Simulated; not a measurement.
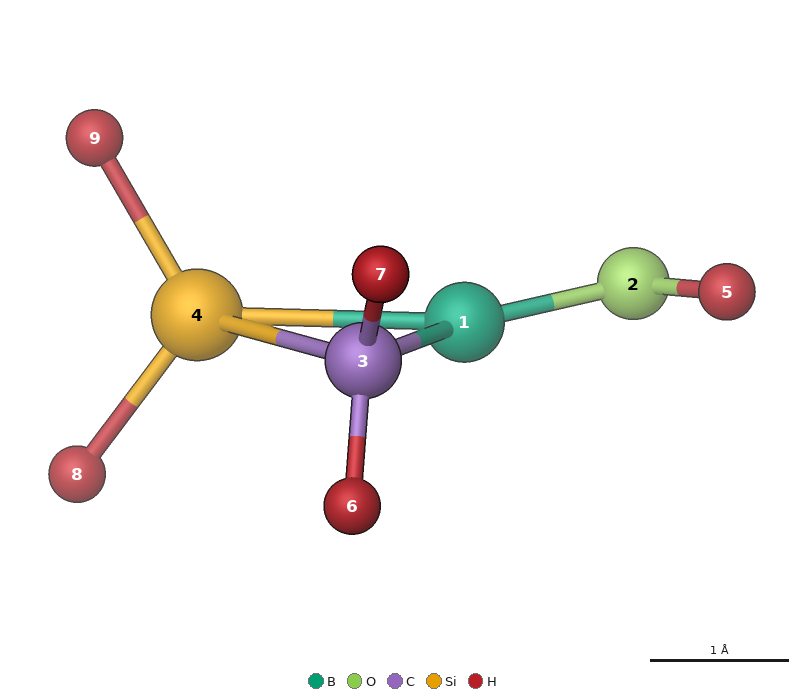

Orthographic view. Atoms fade into the background with distance from the viewer. Computed geometry: PBE0-D4/def2-TZVP optimisation. No frequency run is at hand to confirm it as a minimum.

Write a Z-matrix (Å, degrees) in the order of the atom numbers, with these reference atoms: 2 to 1; 3 to 1, 2; 4 to 3, 1, 2; 5 to 2, 1, 3; 6 to 3, 1, 2; 7 to 3, 6, 1; 8 to 4, 3, 7; 9 to 4, 8, 3.

```
B  
O    1   1.338
C    1   1.549   2   140.0
Si   3   1.924   1    67.1   2   166.9
H    2   0.964   1   113.0   3     7.5
H    3   1.094   1   115.1   2   -93.0
H    3   1.089   6   111.2   1  -145.2
H    4   1.483   3   113.5   7  -128.1
H    4   1.484   8   112.2   3  -137.1
```

The PBE0-D4/def2-TZVP run behind this (9 atoms in its input) took 47 s on 2 threads of Arm Neoverse V1. The host was shared with other jobs. The program was a development build.
